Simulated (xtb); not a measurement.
**triplet C3H9GaO: levels of theory compared**

Aim: a comparison of 3 runs (GFN2-xTB, GFN0-xTB, GFN1-xTB) of triplet C3H9GaO. 

Program for the calculation: xtb 6.7.1.

## Step 1: The system as given

C3H9GaO has 14 atoms, charge 0, and is taken as a triplet. SMILES of the parent species: `CC(C)[O][GaH2]`. Geometry: a GFN2-xTB relaxation, a rough one for these elements and not checked as a minimum. That shape belongs to the parent species and isn't relaxed for this state.

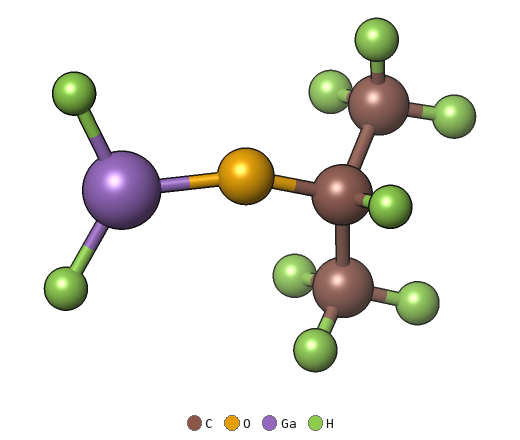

The structure, seen from a chosen angle (carbon brown, oxygen amber, gallium purple, hydrogen green).

## Step 2: Energy and forces at GFN2-xTB (run 1)

.CHRG reads:

```
0
```

.UHF reads:

```
2
```

start.xyz reads:

```xyz
14
start
C     -1.178370     0.641120     0.711310
C      0.087810    -0.208750     0.649910
C     -0.241530    -1.662380     0.320350
O      0.976490     0.301140    -0.321740
Ga     1.526420     1.285320    -1.591390
H     -0.915330     1.675170     0.929580
H     -1.680750     0.607470    -0.255020
H     -1.851180     0.271160     1.480040
H      0.599760    -0.166670     1.622350
H      0.675250    -2.244930     0.272130
H     -0.736130    -1.712920    -0.648770
H     -0.894400    -2.084640     1.080240
H      0.970760     2.706740    -1.886080
H      2.661190     0.592180    -2.362910
```

Command:

```sh
$ xtb --grad --gfn2 -- start.xyz | tee xtb.out
```

What it wrote:

```text
* xtb version 6.7.1
   ID    Z sym.   atoms
    1    6 C      1-3
    2    8 O      4
    3   31 Ga     5
    4    1 H      6-14

           -------------------------------------------------
          |                Calculation Setup                |
           -------------------------------------------------

          program call               : xtb --grad --gfn2 -- start.xyz
          coordinate file            : start.xyz
          omp threads                :                     1

[... 6 lines left out ...]
        zeta-weighting                 0.500000
[... 35 lines left out ...]
          :  -> wf. convergence          0.1000000E-03 e    :
[... 29 lines left out ...]
 transition dipole moment (au) for excitation:          15          16
[... 85 lines left out ...]
molecular dipole:
[... 9 lines left out ...]
           -------------------------------------------------
          | TOTAL ENERGY              -16.105777544773 Eh   |
          | GRADIENT NORM               0.092215826230 Eh/α |
          | HOMO-LUMO GAP               1.736041249176 eV   |
           -------------------------------------------------

------------------------------------------------------------------------
------------------------------------------------------------------------
 total:
 * wall-time:     0 d,  0 h,  0 min,  0.016 sec
 *  cpu-time:     0 d,  0 h,  0 min,  0.016 sec
 * ratio c/w:     0.993 speedup
 SCF:
 * wall-time:     0 d,  0 h,  0 min,  0.008 sec
 *  cpu-time:     0 d,  0 h,  0 min,  0.008 sec
 * ratio c/w:     1.000 speedup
```

Standard error:

```text
normal termination of xtb
```

Run time: 0.03 s. Hardware: 1 thread of Arm Neoverse V1, shared host.

## Step 3: Energy and forces at GFN0-xTB (run 2)

.CHRG is that of step 2.

.UHF is that of step 2.

input.xyz reads:

```xyz
14

C     -1.17837     0.64112     0.71131
C      0.08781    -0.20875     0.64991
C     -0.24153    -1.66238     0.32035
O      0.97649     0.30114    -0.32174
Ga     1.52642     1.28532    -1.59139
H     -0.91533     1.67517     0.92958
H     -1.68075     0.60747    -0.25502
H     -1.85118     0.27116     1.48004
H      0.59976    -0.16667     1.62235
H      0.67525    -2.24493     0.27213
H     -0.73613    -1.71292    -0.64877
H     -0.89440    -2.08464     1.08024
H      0.97076     2.70674    -1.88608
H      2.66119     0.59218    -2.36291
```

Command:

```sh
$ xtb input.xyz --grad --json --gfn 0 > out.txt 2> xtb.err
```

What it wrote:

```text
* xtb version 6.7.1
   ID    Z sym.   atoms
    1    6 C      1-3
    2    8 O      4
    3   31 Ga     5
    4    1 H      6-14

           -------------------------------------------------
          |                Calculation Setup                |
           -------------------------------------------------

          program call               : xtb input.xyz --grad --json --gfn 0
          coordinate file            : input.xyz
          omp threads                :                     1

[... 6 lines left out ...]
        zeta-weighting                 1.000000
[... 60 lines left out ...]
         :: total energy             -15.694310641445 Eh    ::
[... 69 lines left out ...]
 dipole moment from electron density (au)
[... 3 lines left out ...]
           -------------------------------------------------
          | TOTAL ENERGY              -15.694310641445 Eh   |
          | GRADIENT NORM               0.104329284891 Eh/α |
          | HOMO-LUMO GAP               1.883594924329 eV   |
           -------------------------------------------------

------------------------------------------------------------------------
------------------------------------------------------------------------
 total:
 * wall-time:     0 d,  0 h,  0 min,  0.012 sec
 *  cpu-time:     0 d,  0 h,  0 min,  0.012 sec
 * ratio c/w:     1.000 speedup
 SCF:
 * wall-time:     0 d,  0 h,  0 min,  0.003 sec
 *  cpu-time:     0 d,  0 h,  0 min,  0.003 sec
 * ratio c/w:     1.000 speedup
```

Standard error:

```text
normal termination of xtb
```

Run time: 0.026 s. Hardware: 1 thread of Arm Neoverse V1, shared host.

## Step 4: Energy and gradient at GFN1-xTB (run 3)

xcontrol reads:

```
$chrg 0
$spin 2
$end
```

mol.coord reads:

```
$coord
     -2.226796573475      1.211541213020      1.344181089708  c
      0.165936851003     -0.394480328516      1.228151905656  c
     -0.456425550881     -3.141442915055      0.605373764024  c
      1.845298663436      0.569072125170     -0.608000483337  o
      2.884515751151      2.428902782504     -3.007291257468  ga
     -1.729723013654      3.165612512189      1.756651610930  h
     -3.176157183965      1.147951928926     -0.481917956302  h
     -3.498223207385      0.512418135954      2.796870253491  h
      1.133382140506     -0.314960653191      3.065797178287  h
      1.276037565654     -4.242302868956      0.514251170294  h
     -1.391084092121     -3.236949673394     -1.225997617873  h
     -1.690171045865     -3.939398668440      2.041357748866  h
      1.834470532742      5.114997290570     -3.564174649134  h
      5.028920265593      1.119058016481     -4.465252757139  h
$end
```

Command:

```sh
$ xtb mol.coord --grad -I xcontrol --gfn 1 > out.txt
```

What it wrote:

```text
* xtb version 6.7.1
   ID    Z sym.   atoms
    1    6 c      1-3
    2    8 o      4
    3   31 ga     5
    4    1 h      6-14

           -------------------------------------------------
          |                Calculation Setup                |
           -------------------------------------------------

          program call               : xtb mol.coord --grad -I xcontrol --gfn 1
          coordinate file            : mol.coord
          omp threads                :                     1

[... 6 lines left out ...]
        zeta-weighting                 0.000000
[... 34 lines left out ...]
          :  -> wf. convergence          0.2000000E-04 e    :
[... 29 lines left out ...]
 transition dipole moment (au) for excitation:          15          16
[... 80 lines left out ...]
 dipole moment from electron density (au)
[... 3 lines left out ...]
           -------------------------------------------------
          | TOTAL ENERGY              -16.992553276435 Eh   |
          | GRADIENT NORM               0.117449060035 Eh/α |
          | HOMO-LUMO GAP               0.495638831090 eV   |
           -------------------------------------------------

------------------------------------------------------------------------
------------------------------------------------------------------------
 total:
 * wall-time:     0 d,  0 h,  0 min,  0.021 sec
 *  cpu-time:     0 d,  0 h,  0 min,  0.021 sec
 * ratio c/w:     0.995 speedup
 SCF:
 * wall-time:     0 d,  0 h,  0 min,  0.015 sec
 *  cpu-time:     0 d,  0 h,  0 min,  0.015 sec
 * ratio c/w:     1.000 speedup
```

Standard error:

```text
normal termination of xtb
```

Run time: 0.034 s. Hardware: 1 thread of Arm Neoverse V1, shared host.

## Step 5: All runs side by side

```
run     level  energy (Eh)  dipole moment (D)  HOMO energy (eV)  LUMO energy (eV)  wall time
  1  GFN2-xTB   -16.105778               1.72             -5.92             -4.18     0.03 s
  2  GFN0-xTB   -15.694311               8.42             -6.16             -4.28    0.026 s
  3  GFN1-xTB   -16.992553               1.37             -4.14             -3.65    0.034 s
```

## Step 6: Outcome

| quantity | value |
| --- | --- |
| run 3: total energy | -16.99255 Eh |
| run 3: dipole moment | 1.37 D |
| run 3: HOMO energy (partly filled) | -4.14 eV |
| run 3: LUMO energy | -3.65 eV |
| run 3: dispersion energy | -11.55 kJ/mol |
| run 3: largest force on an atom | 3.579 eV/Å |

What this shows: The dipole moment runs from 1.37 D (GFN1-xTB) to 8.42 D (GFN0-xTB). All runs together took 0.09 s, the longest 0.034 s.
